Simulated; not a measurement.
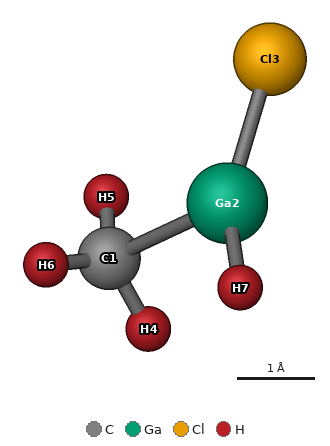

**Figure 1.** The input geometry (ball-and-stick view, seen at a tilt; atoms are numbered from 1 in the order of the input). Sticks mark near contacts. Bond lengths as drawn: Cl–Ga 2.09 Å, C–Ga 2.27 Å, C–H 1.10 Å and Ga–H 1.55 Å.

**Run report: CH4ClGa (charge +1), single-point calculation**

- system: CH4ClGa, charge +1, multiplicity 2
- method: PBE/def2-TZVP, UKS

The geometry was optimised with B3LYP/def2-SVP.

### The input
```yaml
crystal:
  periodic: [false, false, false]
  atoms:
    - {symbol: C, position_ang: [-0.809169, 0.633335, -0.196856]}
    - {symbol: Ga, position_ang: [1.015745, -0.689719, 0.101469]}
    - {symbol: Cl, position_ang: [0.639580, -1.716944, 1.884902]}
    - {symbol: H, position_ang: [-0.269826, 1.589541, -0.244207]}
    - {symbol: H, position_ang: [-1.413491, 0.428093, 0.693288]}
    - {symbol: H, position_ang: [-1.130475, 0.189273, -1.149489]}
    - {symbol: H, position_ang: [1.967636, -0.433479, -1.089106]}
basis:
  gaussian: {orbitals: def2-TZVP}
total_charge: 1
magnetization: {spin_polarized: true, initial_magnetization: 1}
hamiltonian: {xc: {name: PBE}}
```

Hardware: 1 thread of Arm Neoverse N1, 54 GiB of memory available, shared host.

Run as:
```bash
dft run job.yaml --threads 1 --pin off --max-ram 3480MiB --events-out events.jsonl --progress --plain --runs-dir runs
```

### What the program printed
```
Functional definition: PBE
  name "PBE"
  parameter kappa = 0.804
  parameter beta = 0.06672455060314922
  exchange = pbe_x(kappa = kappa, mu = beta*pi^2/3)
  correlation = pbe_c(beta = beta)
980 factors; their error is unknown
mean field evaluation 1: about -65959.6268 eV, gradient 6.6e1 eV
mean field evaluation 2: about -65792.7759 eV, gradient 1.3e2 eV
mean field evaluation 4: about -65974.8006 eV, gradient 3.2e1 eV
mean field evaluation 8: about -65980.9013 eV, gradient 6.9e-1 eV
mean field evaluation 16: about -65980.8759 eV, gradient 2.3e-3 eV
mean field -65980.87589881 eV, -2424.7524658373 hartree, gradient 1.2e-5 eV, S^2 0.753811; 1 other end points of the search recorded, 0 dependent functions left out
reference -65980.87593822 eV, -2424.7524672857 hartree; 29, 28 occupied and 111, 112 virtual orbitals, 980 factors
Total energy: -65980.87593822 eV, -2424.7524672857 hartree
```

### Summary

- outcome: converged
- total energy: −2424.752467 hartree
- basis functions: 140
- ⟨S²⟩: 0.754
- SCF solution under orbital rotations: stable
- wall time: 11 s
- peak memory: 0.18 GiB
